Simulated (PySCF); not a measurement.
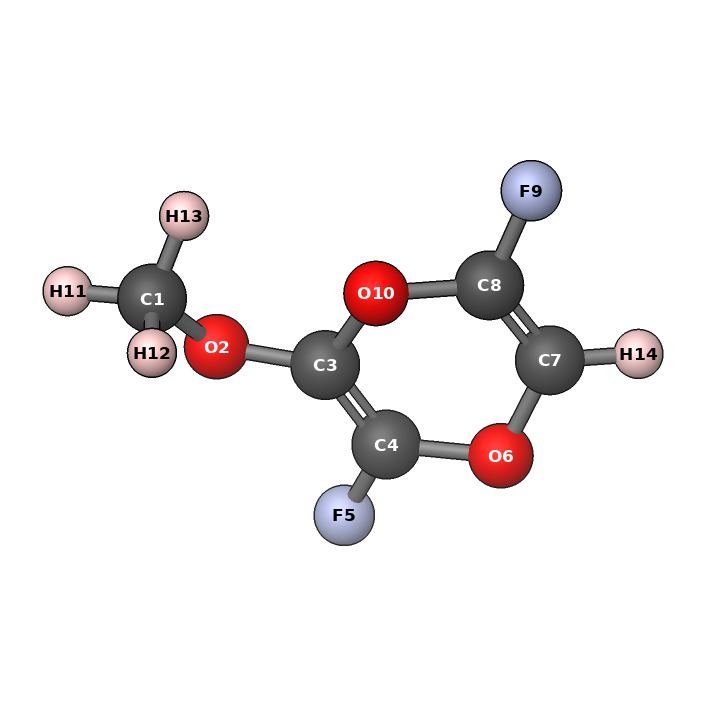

The geometry was computed by an optimisation with GFN2-xTB. No frequency run is at hand to confirm it as a minimum. Electric field gradients from the ground-state density, B3LYP/pcJ-1 (PySCF 2.14.0), non-relativistic apart from any core potentials.

Give the largest field-gradient component, the quadrupole coupling constant and the asymmetry for 17O at O2 (Q = −25.6 mb), 17O at O6 (Q = −25.6 mb), 17O at O10 (Q = −25.6 mb), 2H at H11 (Q = 2.86 mb), 2H at H12 (Q = 2.86 mb).

```json
{"atom": "O2", "V_zz (a.u.)": "1.991", "e²qQ/h (MHz)": "−11.98", "η": "0.82"}
{"atom": "O6", "V_zz (a.u.)": "1.901", "e²qQ/h (MHz)": "−11.44", "η": "0.96"}
{"atom": "O10", "V_zz (a.u.)": "1.873", "e²qQ/h (MHz)": "−11.26", "η": "1.00"}
{"atom": "H11", "V_zz (a.u.)": "0.295", "e²qQ/h (MHz)": "0.198", "η": "0.09"}
{"atom": "H12", "V_zz (a.u.)": "0.285", "e²qQ/h (MHz)": "0.192", "η": "0.10"}
```

The B3LYP/pcJ-1 indirect spin-spin coupling run behind this (14 atoms in its input) took 2.3 min (wall time) on one thread (processor not recorded).
